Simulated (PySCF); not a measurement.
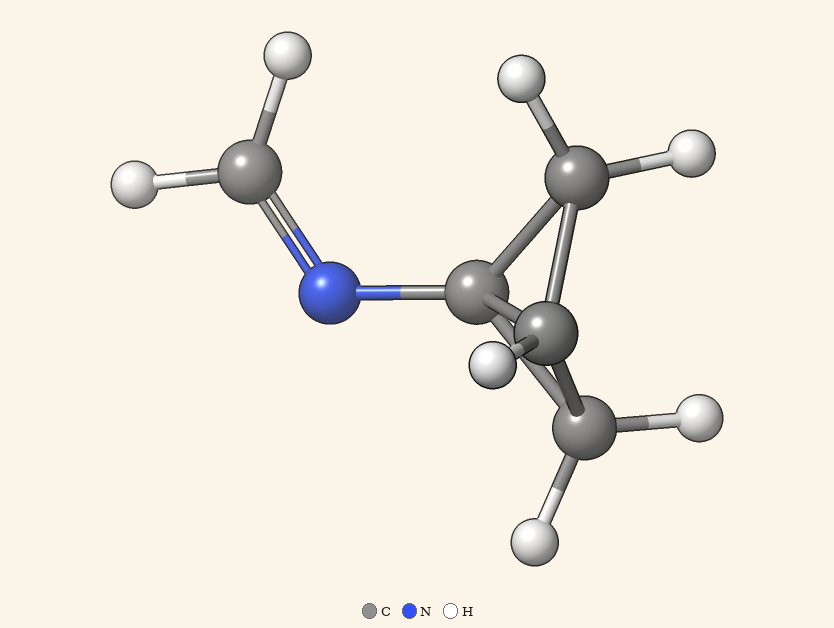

The computed structure is the end point of a GFN2-xTB optimisation. No frequency run is at hand to confirm it as a minimum. Properties computed with PBE0/def2-SVPD, gas phase (PySCF 2.14.0). Excitations: vertical, linear response.

Computed properties:

The species is C5H7N (`C=N[C@]12C[C@H]1C2`).
- dipole moment: 1.38 D
- HOMO energy (Kohn–Sham orbital): −6.73 eV
- LUMO energy (Kohn–Sham orbital): −0.62 eV
- HOMO–LUMO gap: 6.11 eV
- mean static polarisability: 66.7 bohr³
- lowest vertical singlet excitation: 4.68 eV
- its oscillator strength: 0.005
- brightest of the 6 lowest singlets: 5.54 eV
- its oscillator strength: 0.34

The TDDFT PBE0/def2-SVPD run behind this (13 atoms in its input) took 30 s of wall time on one thread of Arm Neoverse N1, with a peak memory of 0.74 GiB. The host was shared, so the time is rough.
